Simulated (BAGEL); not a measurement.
# C2HCl2F (SMILES F/C(Cl)=C\Cl) at HF/3-21G (density fitting with qzvpp-jkfit)

Aim: the energy change on altering one bond length of C2HCl2F at HF/3-21G (density fitting with qzvpp-jkfit), from 2 runs. 

The calculation is run with BAGEL 1.2.2.

3 further runs of the same task are left out: 1 that didn't finish, 2 set aside as unsound or not needed.

## Step 1: The structure to begin with

C2HCl2F: 6 atoms, total charge 0, spin state singlet. SMILES: `F/C(Cl)=C\Cl`. The shape is that of a GFN2-xTB optimisation.

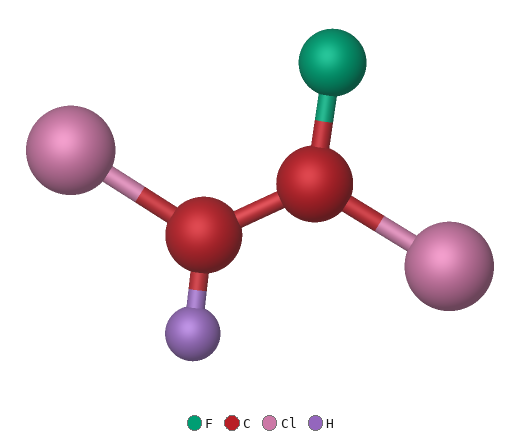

Viewed from a chosen angle; fluorine teal, carbon red, chlorine pink, hydrogen purple.

## Step 2: A single-point energy at HF/3-21G (density fitting with qzvpp-jkfit)

Input file input.json:

```json
{ "bagel" : [

{
  "title" : "molecule",
  "basis" : "3-21g",
  "df_basis" : "qzvpp-jkfit",
  "angstrom" : true,
  "geometry" : [
    { "atom" : "F", "xyz" : [    0.348850,   -1.453280,   -0.886360 ] },
    { "atom" : "C", "xyz" : [    0.270440,   -0.562230,    0.101120 ] },
    { "atom" : "Cl", "xyz" : [    0.956130,   -1.120330,    1.567750 ] },
    { "atom" : "C", "xyz" : [   -0.283340,    0.635940,   -0.041140 ] },
    { "atom" : "Cl", "xyz" : [   -0.962500,    1.168130,   -1.520210 ] },
    { "atom" : "H", "xyz" : [   -0.329590,    1.331780,    0.778840 ] }
  ]
},
{
  "title" : "hf"
},
{
  "title" : "print",
  "file" : "orbitals.molden",
  "orbitals" : true
}

]}
```

Started as:

```sh
$ BAGEL_NUM_THREADS=1 BAGEL input.json > input.out
```

The program printed:

```text
* using 1 threads per process

  ===============================================================
  ===============================================================

  *** Geometry ***

  { "atom" : "F", "xyz" : [      0.659231,     -2.746301,     -1.674978 ] },
  { "atom" : "C", "xyz" : [      0.511058,     -1.062461,      0.191089 ] },
  { "atom" : "Cl", "xyz" : [      1.806824,     -2.117117,      2.962618 ] },
  { "atom" : "C", "xyz" : [     -0.535435,      1.201752,     -0.077743 ] },
  { "atom" : "Cl", "xyz" : [     -1.818861,      2.207446,     -2.872781 ] },
  { "atom" : "H", "xyz" : [     -0.622835,      2.516699,      1.471794 ] },

  Number of auxiliary basis functions:      501

  Since a DF basis is specified, we compute 2- and 3-index integrals:
    o Being stored without compression. Storage requirement is 0.012 GB

  Number of basis functions:       55
  Number of electrons      :       56

    * METHOD: MOLECULE                             0.16

  *** RHF ***

  === Nuclear Repulsion ===
   258.4809881437

      * DIIS with orbital gradients will be used.

  === RHF iteration (3-21g) ===
      0      -1089.21335534          0.01865353           0.05
      1      -1089.28869591          0.01156873           0.05
      2      -1089.31776947          0.00143136           0.04
      3      -1089.31900186          0.00029483           0.04
      4      -1089.31906179          0.00012359           0.04
      5      -1089.31907131          0.00002999           0.04
      6      -1089.31907210          0.00000916           0.04
      7      -1089.31907215          0.00000361           0.04
      8      -1089.31907216          0.00000147           0.04
      9      -1089.31907216          0.00000032           0.04
     10      -1089.31907216          0.00000015           0.04
     11      -1089.31907216          0.00000005           0.05
     12      -1089.31907216          0.00000001           0.04
     13      -1089.31907216          0.00000000           0.05
    * SCF iteration converged.

    * Permanent dipole moment:
           (   -0.009301,    -0.399617,    -0.588568) a.u.

    * METHOD: HF                                   0.73

    * METHOD: PRINT                                0.01

  ===============================================================
```

Run time: 1.1 s. Hardware: 1 thread of Arm Neoverse V2, shared host; peak memory 0.09 GiB.

## Step 3: The distorted shape

Input file input.json:

```json
{ "bagel" : [

{
  "title" : "molecule",
  "basis" : "3-21g",
  "df_basis" : "qzvpp-jkfit",
  "angstrom" : true,
  "geometry" : [
    { "atom" : "F", "xyz" : [       0.625740,      -2.052365,      -0.815230 ] },
    { "atom" : "C", "xyz" : [       0.547330,      -1.161315,       0.172250 ] },
    { "atom" : "Cl", "xyz" : [       1.233020,      -1.719415,       1.638880 ] },
    { "atom" : "C", "xyz" : [      -0.283340,       0.635940,      -0.041140 ] },
    { "atom" : "Cl", "xyz" : [      -0.962500,       1.168130,      -1.520210 ] },
    { "atom" : "H", "xyz" : [      -0.329590,       1.331780,       0.778840 ] }
  ]
},

{ "title" : "hf" },

{ "title" : "print", "file" : "orbitals.molden", "orbitals" : true }

]}
```

Started as:

```sh
$ BAGEL_NUM_THREADS=1 BAGEL input.json > input.out
```

The program printed:

```text
* using 1 threads per process

  ===============================================================
  ===============================================================

  *** Geometry ***

  { "atom" : "F", "xyz" : [      1.182477,     -3.878408,     -1.540561 ] },
  { "atom" : "C", "xyz" : [      1.034304,     -2.194567,      0.325505 ] },
  { "atom" : "Cl", "xyz" : [      2.330070,     -3.249223,      3.097034 ] },
  { "atom" : "C", "xyz" : [     -0.535435,      1.201752,     -0.077743 ] },
  { "atom" : "Cl", "xyz" : [     -1.818861,      2.207446,     -2.872781 ] },
  { "atom" : "H", "xyz" : [     -0.622835,      2.516699,      1.471794 ] },

  Number of auxiliary basis functions:      501

  Since a DF basis is specified, we compute 2- and 3-index integrals:
    o Being stored without compression. Storage requirement is 0.012 GB

  Number of basis functions:       55
  Number of electrons      :       56

    * METHOD: MOLECULE                             0.16

  *** RHF ***

  === Nuclear Repulsion ===
   234.2275433738

      * DIIS with orbital gradients will be used.

  === RHF iteration (3-21g) ===
      0      -1088.95485572          0.02181810           0.05
      1      -1088.99767346          0.01983291           0.04
      2      -1089.08965883          0.00375263           0.05
      3      -1089.09378204          0.00148245           0.04
      4      -1089.09476727          0.00023305           0.04
      5      -1089.09481570          0.00006475           0.05
      6      -1089.09481843          0.00002753           0.05
      7      -1089.09481889          0.00001147           0.05
      8      -1089.09481902          0.00000985           0.05
      9      -1089.09481911          0.00000539           0.05
     10      -1089.09481918          0.00000544           0.05
     11      -1089.09481923          0.00000155           0.05
     12      -1089.09481924          0.00000045           0.05
     13      -1089.09481924          0.00000020           0.05
     14      -1089.09481924          0.00000009           0.05
     15      -1089.09481924          0.00000005           0.05
     16      -1089.09481924          0.00000002           0.04
     17      -1089.09481924          0.00000002           0.04
     18      -1089.09481924          0.00000001           0.04
     19      -1089.09481924          0.00000000           0.04
    * SCF iteration converged.

    * Permanent dipole moment:
           (   -0.206733,     0.005482,    -0.670477) a.u.

    * METHOD: HF                                   1.02

    * METHOD: PRINT                                0.01

  ===============================================================
```

Wall time 1.4 s (1 thread of Arm Neoverse V2, shared host); peak memory 0.09 GiB.

## Step 4: What came out

At HF/3-21G (density fitting with qzvpp-jkfit):

```
                                                         quantity           value
                                        first shape: total energy  -1089.31907 Eh
                                       first shape: dipole moment          1.81 D
                                         first shape: HOMO energy       -10.42 eV
                                         first shape: LUMO energy         3.67 eV
                                       first shape: HOMO–LUMO gap        14.09 eV
                                    distorted shape: total energy  -1089.09482 Eh
                                   distorted shape: dipole moment          1.78 D
                                     distorted shape: HOMO energy        -8.00 eV
                                     distorted shape: LUMO energy         0.59 eV
                                   distorted shape: HOMO–LUMO gap         8.59 eV
energy change with the C2–C4 bond stretched from 1.328 to 1.991 Å        6.102 eV
```

What this shows: With the C2–C4 bond stretched from 1.328 to 1.991 Å the energy rises by 6.10 eV (589 kJ/mol). The first shape isn't relaxed at this level, so the change isn't measured from a minimum. A restricted reference can't describe the breaking bond well at this length.
